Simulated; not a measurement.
**ZrN2H4ClF: single-point calculation**

The run: single-point calculation of ZrN2H4ClF, multiplicity 2, SMILES [NH2][Zr]([NH2])([F])[Cl]. Method and program: UKS B2PLYP/def2-SVPD.

The geometry comes from this level: PBE0-D4/def2-TZVP.

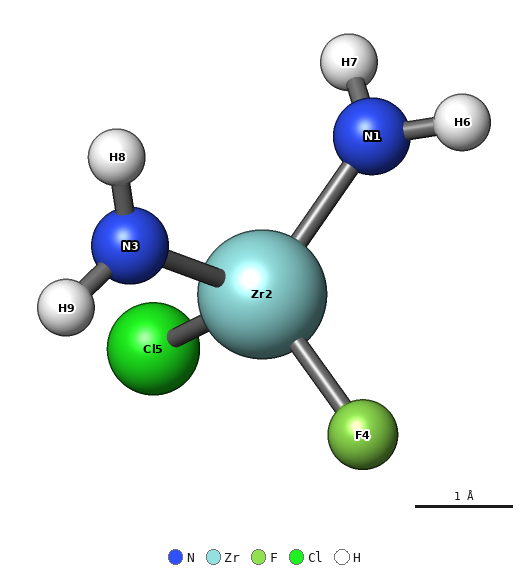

**Figure 1.** The structure (ball-and-stick view, seen at a tilt; atoms are numbered from 1 in the order of the input). Sticks mark near contacts. Bond lengths as drawn: Cl–Zr 2.37 Å, F–Zr 1.91 Å, H–N 1.01 Å and N–Zr 2.01 to 2.02 Å.

Input
```yaml
crystal:
  periodic: [false, false, false]
  atoms:
    - {symbol: N, position_ang: [0.909846, 1.425759, -0.125671]}
    - {symbol: Zr, position_ang: [-0.319519, -0.096065, -0.605335]}
    - {symbol: N, position_ang: [-0.286726, -1.353494, 0.973733]}
    - {symbol: F, position_ang: [0.309811, -1.026138, -2.148483]}
    - {symbol: Cl, position_ang: [-2.536737, 0.702028, -0.897744]}
    - {symbol: H, position_ang: [1.845466, 1.572770, -0.481158]}
    - {symbol: H, position_ang: [0.642747, 2.228545, 0.429766]}
    - {symbol: H, position_ang: [0.179656, -1.197855, 1.856000]}
    - {symbol: H, position_ang: [-0.744534, -2.255541, 0.998882]}
basis:
  gaussian: {orbitals: def2-SVPD}
magnetization: {spin_polarized: true, initial_magnetization: 1}
hamiltonian: {xc: {name: B2PLYP}}
output: {forces: true}
```

Launch command:
```bash
dft run in.yaml --threads 4 --pin off --events-out ev --progress --plain --max-ram 10444MiB
```

What the program printed
```
Error: a molecule whose nuclei and cores have a total charge of 56 cannot have a net charge of 0 together with 1 unpaired electrons
```

Outcome

| quantity | value |
| --- | --- |
| outcome | refused by the program |
| hardware | 4 threads of Arm Neoverse V2, 23 GiB of memory available, shared host |

The input was spoiled on purpose: the charge and multiplicity don't fit the number of electrons. The program refused the input: “a molecule whose nuclei and cores have a total charge of 56 cannot have a net charge of 0 together with 1 unpaired electrons”

Cost: the run behind this (9 atoms in its input) lasted 0.05 s of wall time on 4 threads of Arm Neoverse V2. The machine was shared with other jobs. The program was a development build.
